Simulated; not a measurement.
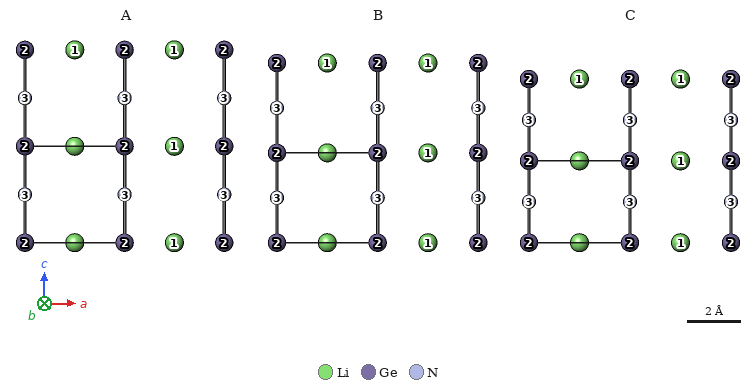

3 geometries from one relaxation of crystalline LiGeN (a generated structure, set up in P4/mmm) (coarse preliminary run), in shuffled order. The picture is a ball-and-stick view of the cell of the calculation, repeated 2 × 1 × 2 with one cell outlined, seen along the b axis.

All numbers below come from DFT PBE, scalar-relativistic, plane waves, PAW. Set-up: plane-wave cutoff 420 eV; k-point mesh 4 × 4 × 6; occupations gaussian; smearing width 0.1 eV; no spin polarisation; cell and atoms relaxed; force threshold 0.04 eV/Å; at most 70 steps.

Question: Put them in the order of the run, from the start to the converged end.

Answer: C, B, A. They are steps 0, 2, 8, at +807 meV per atom, +138 meV per atom relative to the last. The atoms keep their places relative to the cell (all moves are under 0.005 Å). The drawn cell changes as follows: a = b 3.879 → 3.825 Å (−1.4 %), c 3.141 → 3.702 Å (+17.9 %); the volume changes by +14.6 %. Near-neighbour distances that change, for instance: Ge2–N3 1.571 → 1.851 Å. The space group stays P4/mmm (No. 123). Over 6 accepted moves (8 points after the start) the energy falls by 807 meV per atom. All forces vanish by symmetry, so only the cell relaxes. The pressure goes from 36.60 to 0.09 GPa. The SCF was repeated twice at an unchanged geometry on a basis and grid sized afresh for the cell, which shifted the energy by 11.4 meV per atom at most.

Limits of the set-up: the k-point mesh is coarse for a cell with partly filled bands.

Time and hardware: the PBE cell relaxation behind this (3 atoms in its input) took 14 s on one thread of Arm Neoverse V1, with a peak memory of 0.32 GiB. The command was `dft run input.yaml --threads 1 --pin off --max-ram 2560MiB --backend cpu --events-out ev --progress --plain --runs-dir out`. The host was shared with other jobs. The program was a development build.
